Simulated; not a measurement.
Single-point calculation, with input and output: CsI

System: CsI (Fm-3m, 2 atoms in the cell).
Method: DFT, HSE06, plane waves, PAW, no spin polarisation (unnamed code).

The structure was built on a prototype by a generator. The geometry comes from this level: r2SCAN.

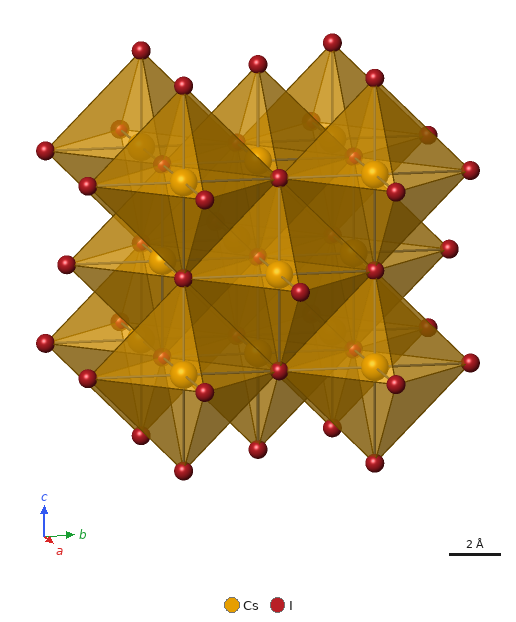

**Figure 1.** The input geometry (polyhedral view of the cell 4 times as large as that of the calculation, set on its symmetry axes, seen slightly off an axis; polyhedra are completed across the faces of the cell).

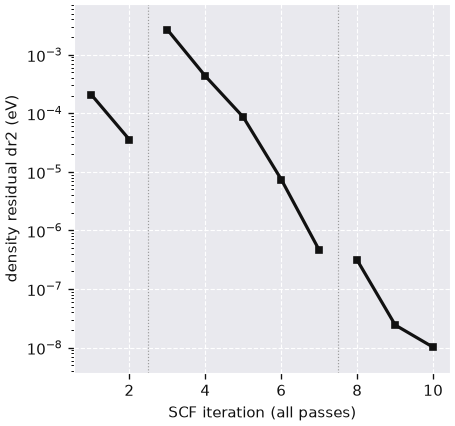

**Figure 2.** Convergence of the self-consistent field: density residual dr2 against the SCF iteration. The run starts with a semilocal functional; after that each stretch between dotted lines is one SCF of the hybrid functional between two exact rebuilds of the exchange operator by the outer loop. Early passes are stopped at a loose threshold. The passes take 2, 5 and 3 iterations.

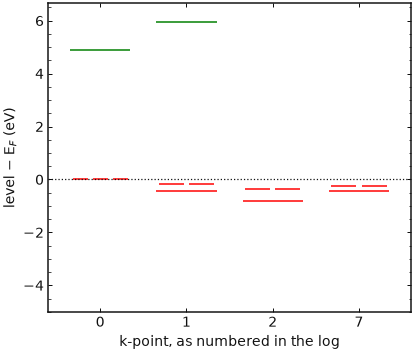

**Figure 3.** Kohn–Sham levels near the Fermi level (dotted) at the few k-points that the log prints; levels within 0.02 eV of each other stand side by side. Among these points the highest filled and lowest empty levels are 4.89 eV apart, which is the gap on the mesh.

The input and output of the run follow.

Input
```yaml
crystal:
  lattice:
    - [0.0, 3.8932108155, 3.8932108155]
    - [3.8932108155, 0.0, 3.8932108155]
    - [3.8932108155, 3.8932108155, 0.0]
  atoms:
    - { symbol: Cs, position: [0.0, 0.0, 0.0] }
    - { symbol: I, position: [0.5, 0.5, 0.5] }
kpoints:
  mp_grid: { grid: [4, 4, 4] }
  band_path:
    path:
      - [0.0, 0.0, 0.0]
      - [0.5, 0.0, 0.5]
      - [0.625, 0.25, 0.625]
      - [0.375, 0.375, 0.75]
      - [0.5, 0.5, 0.5]
      - [0.5, 0.25, 0.75]
    npoints: 1
hamiltonian:
  xc: hse06
scf:
  occupations: { method: fixed }
  n_extra_bands: 4
output:
  forces: true
  stress: true
  eigenvalues: true
```

Run as:
```bash
dft run input.yaml --threads 4 --pin off --max-ram 3686MiB --backend cpu --events-out ev --progress --plain --runs-dir out
```

Output
```
Warning: output.stress: scf.convergence.dr2_threshold = 1e-7 eV (the SCF's general default) is looser than the 2e-10 eV advised for a printed stress (1e-10 eV for each atom of the cell: 2). What an SCF threshold leaves in a stress goes as its square root, and in the free energy as the threshold itself, and one threshold admits the most on a small cell: of the crystals measured, under no hybrid functional and no lock of the moments, on runs that ended without the residual-converged pass, on stresses that held no estimate of that error, the worst erred by over 100 MPa in a component at 1e-7 eV an atom and by under 5 at 1e-10. Set scf.convergence.dr2_threshold to 2e-10 eV or tighter. The threshold is an SCF's pass mark: one that does not reach it within its budget of iterations ends unconverged, or closes short of it on a stop that the run arms, and scf.convergence.dr2_threshold's page says what that costs each kind of run
Warning: output.stress: scf.exx.energy_threshold = 1e-6 eV is looser than the 2e-8 eV advised for a stress under a hybrid functional (1e-8 eV for each atom of the cell: 2). Every SCF of the exchange loop can meet its threshold on dr2 while the loop round them stops early: no threshold on dr2 bounds what that leaves in the stress. Set scf.exx.energy_threshold to 2e-8 eV or tighter. The threshold is the loop's pass mark: a loop that does not reach it within its budget of cycles ends unconverged, and scf.exx.energy_threshold's page has the law
scf.n_extra_bands = 4 over 13 filled bands (N_el = 26.0): the run solves 17 bands
Engine: dft, aarch64-unknown-linux-gnu
Pseudopotentials: kind: paw
Pseudopotential: Cs, paw, valence charge 9, recommended cutoff 420 eV (normal), Cs.paw
Pseudopotential: I, paw, valence charge 17, recommended cutoff 420 eV (normal), I.paw
Functional definition: HSE06
  parameter a = 0.25
  parameter omega = 0.11/bohr
  exchange = pbe_x - a*pbe_x_sr(omega) + a*exact_x_sr(omega)
  correlation = pbe_c
davidson cushion auto → on  (no smearing: the cushion is to keep the highest requested band from converging to the state above it; pin scf.eigensolver.cushion to override)
Crystal: 2 atoms, lattice volume = 118.019 Å³
Basis set: ecut = 420 eV, 2277 PW (Γ), exchange–correlation on 80×80×80 points (8 copies of the dense FFT grid, shifted against one another)
Bands: 17, of which v1, the nominal top of the filled ones, is band 13 counted from 1 (12 counted from 0)
Symmetry: 48 space group operations
Space group: Fm-3m (ITA 225), of the structure as read, at distance tolerance 4.9e-5 Å
k-points: 8 of 64
Non-local potential: Cs, projectors of the file, l = 0: 3, l = 1: 2, l = 2: 2, l = 3: 2
Non-local potential: I, projectors of the file, l = 0: 2, l = 1: 2, l = 2: 2, l = 3: 2
PAW form: soft (Blöchl's): semilocal exchange-correlation on the pseudo side does not see the compensation charge
PAW frozen core: Cs, regenerated for the run's functional, and the local potential with it (the file was generated under x = pbe(κ = 0.804, μ = 0.2195149727645171), c = pbe(β = 0.06672455060314922))
PAW frozen core: I, regenerated for the run's functional, and the local potential with it (the file was generated under x = pbe(κ = 0.804, μ = 0.2195149727645171), c = pbe(β = 0.06672455060314922))
PAW one-centre angular grid: Cs, 194 points (default); XC on 96 Gauss nodes
PAW one-centre angular grid: I, 590 points (default); XC on 96 Gauss nodes
Initial density: superposition of atomic densities (neutral atoms: chi_scale 0, normalization atom), corrected by the library's trained network
Initial wavefunctions: pseudopotential atomic-orbital guess
Functional: x = pbe(κ = 0.804, μ = 0.2195149727645171), c = pbe(β = 0.06672455060314922), warm-up for x = pbe(κ = 0.804, μ = 0.2195149727645171) + 0.25 (exact − pbe) at short range (hse, ω = 0.20786987370883472 Å⁻¹), c = pbe(β = 0.06672455060314922); HSE06 as pw.x's `hse` composes it (authors' and Libxc's form: `xc: wpbeh`)
SCF iter   1: F=—  HF=-13186.814127 eV  |F-HF|=—  |Δ(HF+E_count)|=         —  Δρ=3.58e-4  dr2=2.07e-4  ethr=1.77e-3  ⟨swp⟩=3.5  Hψ=1036  notcnv=0
preconditioner: auto → none  [insulator: Δε(μ)=3.930 eV  Ē_g=10.767 eV  n_scr=14 (ndim 8)  ℏωp=12.8 eV  f_vac=0.188]
SCF iter   2: F=-13186.814561 eV  HF=-13186.814480 eV  |F-HF|=8.14e-5  |Δ(HF+E_count)|=   3.52e-4  Δρ=1.93e-4  dr2=3.55e-5  ethr=7.97e-7  ⟨swp⟩=7.0  Hψ=604  notcnv=0  defer=11
SCF 1 stopped early in 2 iterations: F = -13186.814561 eV  dr2 = 3.55e-5
  greatest PAW one-centre occupation: 0.999 electrons in one spin orbital (limit 2), on the I atom at site 1 (counted from 0), in its partial waves of l = 2
Initial density: handed on by an earlier stage of this run
Initial wavefunctions: those handed on with the density
Functional: x = pbe(κ = 0.804, μ = 0.2195149727645171) + 0.25 (exact − pbe) at short range (hse, ω = 0.20786987370883472 Å⁻¹), c = pbe(β = 0.06672455060314922); HSE06 as pw.x's `hse` composes it (authors' and Libxc's form: `xc: wpbeh`)
Exchange kernel: α = 0.2500, screened, ω = 0.2079 Å⁻¹, Wigner–Seitz truncation, v(0) = 1045.9766 eV·Å³, q-mesh 4×4×4, nearest image of the exchange supercell L = 22.02 Å, pair-density grid 20×20×20, without the augmentation charges, whose exchange is taken in its separable form by FFT convolution over the k-point mesh (sized by the pseudopotential files, 32×32×32 at the most), smooth part of the exact exchange by density-matrix convolution
Frozen-core exchange: fock
SCF iter   1: F=—  HF=-13196.613932 eV  |F-HF|=—  |Δ(HF+E_count)|=         —  Δρ=1.24e-3  dr2=2.68e-3  ethr=1.36e-6  ⟨swp⟩=9.1  Hψ=757  notcnv=0
preconditioner: auto → none  [insulator: Δε(μ)=4.898 eV  Ē_g=12.119 eV  n_scr=14 (ndim 8)  ℏωp=12.8 eV  f_vac=0.188]
SCF iter   2: F=—  HF=-13196.613312 eV  |F-HF|=—  |Δ(HF+E_count)|=   6.21e-4  Δρ=5.42e-4  dr2=4.32e-4  ethr=1.36e-6  ⟨swp⟩=4.2  Hψ=432  notcnv=0
SCF iter   3: F=—  HF=-13196.615608 eV  |F-HF|=—  |Δ(HF+E_count)|=   2.30e-3  Δρ=2.67e-4  dr2=8.58e-5  ethr=9.22e-7  ⟨swp⟩=4.4  Hψ=476  notcnv=0
iter 4 solved again at ethr=2.03e-8 eV; its pass at ethr=3.11e-7 eV (dr2=5.28e-6 eV) is discarded
SCF iter   4: F=—  HF=-13196.615617 eV  |F-HF|=—  |Δ(HF+E_count)|=   8.51e-6  Δρ=8.86e-5  dr2=7.40e-6  ethr=2.03e-8  ⟨swp⟩=3.8  Hψ=675  notcnv=0  defer=2
SCF iter   5: F=-13196.615644 eV  HF=-13196.615644 eV  |F-HF|=1.17e-7  |Δ(HF+E_count)|=   2.73e-5  Δρ=2.03e-5  dr2=4.58e-7  ethr=2.03e-8  ⟨swp⟩=4.5  Hψ=434  notcnv=0
SCF 2 stopped early in 5 iterations: F = -13196.615644 eV  dr2 = 4.58e-7
hybrid outer 1: dexx = +2.477e-3 eV, tail = 6.26e-6 eV
Exchange kernel: α = 0.2500, screened, ω = 0.2079 Å⁻¹, Wigner–Seitz truncation, v(0) = 1045.9766 eV·Å³, q-mesh 4×4×4, nearest image of the exchange supercell L = 22.02 Å, pair-density grid 20×20×20, without the augmentation charges, whose exchange is taken in its separable form by FFT convolution over the k-point mesh (sized by the pseudopotential files, 32×32×32 at the most), smooth part of the exact exchange by density-matrix convolution
Frozen-core exchange: fock
SCF iter   1: F=—  HF=-13196.615665 eV  |F-HF|=—  |Δ(HF+E_count)|=         —  Δρ=1.44e-5  dr2=3.09e-7  ethr=1.20e-7  ⟨swp⟩=3.2  Hψ=331  notcnv=0
preconditioner: auto → none  [insulator: Δε(μ)=4.887 eV  Ē_g=12.117 eV  n_scr=14 (ndim 8)  ℏωp=12.8 eV  f_vac=0.194]
SCF iter   2: F=—  HF=-13196.615665 eV  |F-HF|=—  |Δ(HF+E_count)|=   5.44e-8  Δρ=6.61e-6  dr2=2.42e-8  ethr=1.08e-9  ⟨swp⟩=5.0  Hψ=450  notcnv=0  defer=3
SCF iter   3: F=-13196.615665 eV  HF=-13196.615665 eV  |F-HF|=7.59e-9  |Δ(HF+E_count)|=   3.89e-9  Δρ=2.01e-6  dr2=1.01e-8  ethr=7.69e-11  ⟨swp⟩=4.0  Hψ=452  notcnv=0  defer=2
SCF 3 converged in 3 iterations: F = -13196.615665 eV  dr2 = 1.01e-8
  Residual-converged pass: ⟨swp⟩=3.0  Hψ=330  notcnv=0  max |occ|·‖R‖ = 2.3e-6 eV (tolerance 2.4e-6 eV)  dr2=1.02e-8  dr2_onsite=2.16e-9  max |Δocc| = 0.0e0
hybrid outer 2: dexx = +6.275e-8 eV, tail = 2.58e-8 eV, Δε = 2.28e-3 eV (about 1.80e-4 eV left of the loop's levels)
NSCF: frozen V_eff on 6 k-points
hybrid SCF converged: 2 outer / 8 inner (+2 warm-up), last move |dexx| = 6.27e-8 eV, tail = 2.58e-8 eV
Stability not checked: this state was not tested for a lower state beside it, because the functional holds exact exchange (a hybrid, or Hartree-Fock), whose exchange loop this test does not read (fock_operator; see scf.lower_state_search)
Free energy (F): -13196.615665 eV
Frozen-core exchange: fock
Harris-Foulkes:  -13196.615665 eV  (|F-HF|=7.59e-9)
Internal energy: -13196.615665 eV  (E = F + TS)
E sigma→0 (E₀):  -13196.615665 eV
Fermi energy:    1.130512 eV
--- Per-component energies (eV) ---
  E_band       = -528.413633
  E_kinetic    = 331.151844
  E_local      = -2731.529147  (includes V_loc(G=0)·N_el)
  E_nonlocal   = -60.323591
  E_hartree    = 1337.740684
  E_xc         = -243.480659
  E_vxc        = -205.119991  (∫ρ·V_xc dr)
  E_exx        = -66.417757  (= α·E_x^exact, valence–valence)
  E_paw        = -9886.306065  (= ΣΔE_a)
  E_vpaw       = -405.242085  (= ΣTr[D̂ρ^β])
  E_aug_tail   = -0.000014  (compensation charges beyond the density's cutoff)
  E_ewald      = -1876.935637
  E_core_change = -0.515322  (= ΣΔE_core)
  E_smearing   = -0.000000  (= −TS)
  E_closure    = -0.000000  (closes the sum)
  Σ components = -13196.615665   (vs F -13196.615665, Δ=1.82e-12)
--- Forces (eV/Å), atoms counted from 1 ---
  atom   1  Cs    -0.00000000    -0.00000000    -0.00000000
  atom   2  I      0.00000000    -0.00000000     0.00000000
  max |Σ_I F_I| component: 3.54e-29 eV/Å
--- Stress (GPa, compression-positive) ---
        0.104988       0.000000       0.000000
        0.000000       0.104988      -0.000000
       -0.000000       0.000000       0.104988
  P = ⅓ Tr σ = 0.1050 GPa (1.050 kbar)
--- Band table (eV; the first three rows and the last of 8) ---
  k-point 0: bands = ["-43.6864", "-43.6864", "-43.6844", "-43.6844", "-43.6844", "-20.1940", "-9.9046", "-6.0105", "-6.0105", "-6.0105", "1.1305", "1.1305", "1.1305", "6.0167", "7.8351", "7.8351", "7.8351"]
  k-point 1: bands = ["-43.6864", "-43.6864", "-43.6844", "-43.6844", "-43.6844", "-20.1895", "-9.9259", "-6.0101", "-6.0101", "-5.9801", "0.6873", "0.9521", "0.9521", "7.0739", "7.8519", "8.4288", "8.4288"]
  k-point 2: bands = ["-43.6864", "-43.6864", "-43.6844", "-43.6844", "-43.6844", "-20.1850", "-9.9470", "-6.0096", "-6.0096", "-5.9497", "0.3276", "0.7886", "0.7886", "7.9500", "8.5358", "9.6655", "9.6655"]
  k-point 7: bands = ["-43.6864", "-43.6863", "-43.6844", "-43.6844", "-43.6844", "-20.1824", "-9.8908", "-6.1335", "-6.1335", "-5.9833", "0.6921", "0.9026", "0.9026", "7.8309", "7.8309", "8.9399", "9.1138"]
```

File bands.tsv
```
# k_distance	band_0	band_1	band_2	band_3	band_4	band_5	band_6	band_7	band_8	band_9	band_10	band_11	band_12	band_13	band_14	band_15	band_16
# fermi_ev = 1.130512
# lock_threshold_ev = 1e-6
# [0, 0, 0] at k_distance = 0.000000
# [0.5, 0, 0.5] at k_distance = 0.806941
# [0.625, 0.25, 0.625] at k_distance = 1.092238
# [0.375, 0.375, 0.75] at k_distance = 1.586387
# [0.5, 0.5, 0.5] at k_distance = 2.080535
# [0.5, 0.25, 0.75] at k_distance = 2.651129
# levels_relative_to = fermi_ev
# free_energy_ev = -13196.615665
# largest_residual_norms_ev = 3.838e-5 3.833e-5 3.753e-5 4.074e-5 3.768e-5 1.643e-4 1.720e-4 4.329e-4 4.340e-4 4.348e-4 1.173e-3 1.174e-3 1.174e-3 7.216e-4 8.389e-4 6.458e-4 6.675e-4
0.000000	-44.816865	-44.816865	-44.814909	-44.814909	-44.814909	-21.324533	-11.035102	-7.141033	-7.141033	-7.141033	0.000000	0.000000	0.000000	4.886148	6.704541	6.704541	6.704541
0.806941	-44.816878	-44.816820	-44.814932	-44.814932	-44.814906	-21.313056	-10.997718	-7.316643	-7.211930	-7.211930	-0.306583	-0.101866	-0.101866	5.421663	6.969963	8.158111	8.570433
1.092238	-44.816876	-44.816841	-44.814933	-44.814931	-44.814913	-21.313178	-11.022291	-7.286409	-7.184167	-7.164986	-0.389173	-0.269885	-0.224847	6.068542	7.734390	7.858927	8.144063
1.586387	-44.816876	-44.816841	-44.814933	-44.814931	-44.814913	-21.313178	-11.022291	-7.286409	-7.184167	-7.164986	-0.389173	-0.269885	-0.224847	6.068542	7.734390	7.858927	8.144063
2.080535	-44.816872	-44.816872	-44.814931	-44.814931	-44.814908	-21.315554	-11.077466	-7.140160	-7.140160	-7.080178	-0.802874	-0.341897	-0.341897	6.819459	7.405318	8.534961	8.534961
2.651129	-44.816875	-44.816844	-44.814943	-44.814921	-44.814921	-21.312932	-11.021265	-7.264020	-7.264020	-7.113808	-0.438422	-0.227949	-0.227949	6.700391	6.700391	7.809358	7.983309
```

Results in brief

- outcome: converged
- space group (tolerance 0.01 Å): Fm-3m (225)
- electrons treated: 26
- free energy: −13196.6157 eV
- Fermi energy: 1.131 eV
- gap on the k-point mesh: 4.89 eV
- pressure: 0.10 GPa
- largest force (length of the vector): under 0.001 eV/Å
- hardware: 4 threads of Arm Neoverse V1, 24 GiB of memory available, shared host
- wall time: 30 s (CPU time 1.8 min)
- peak memory: 1.4 GiB

The program warns: the exchange loop's threshold is looser than advised for the stress; the SCF threshold is looser than advised for the printed stress.
